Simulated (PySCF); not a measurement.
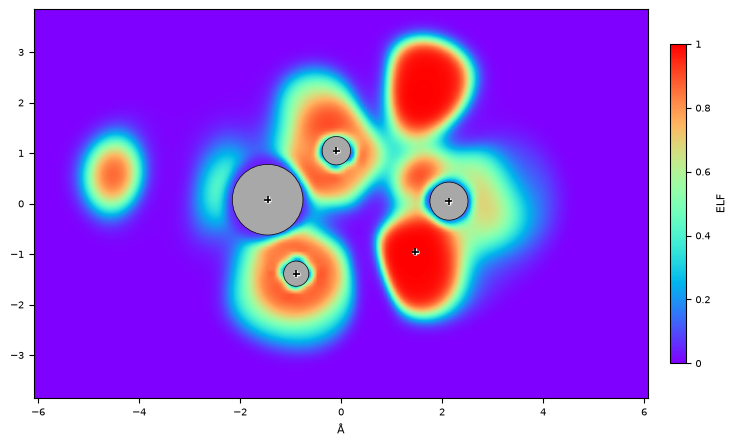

The ELF on a plane through atoms (crosses mark nuclei in the plane; grey discs cover the cores).

Level of theory: PBE0/def2-SVPD, SCF density, gas phase in PySCF.

Candidates:
A. C₄H₈S₂ (SMILES C1CSCSC1)
B. C₃H₇BS (SMILES C=CBSC)
C. C₃H₈FNOSi

**Which candidate gave the map?**

Candidate C: C₃H₈FNOSi on the plane of atoms F4, Si3 and O5, which holds Si, F, O, C and H. Si–F (1.57 Å): the ELF peaks at about 0.85 in the valence shell of F, 0.6 Å from its nucleus, and is about 0.45 at the midpoint.

Cost: 3 timed runs behind this (TDDFT PBE0/def2-SVPD; inputs of 12 to 15 atoms) needed 27 to 49 s of wall time each, on one thread (processor not recorded).
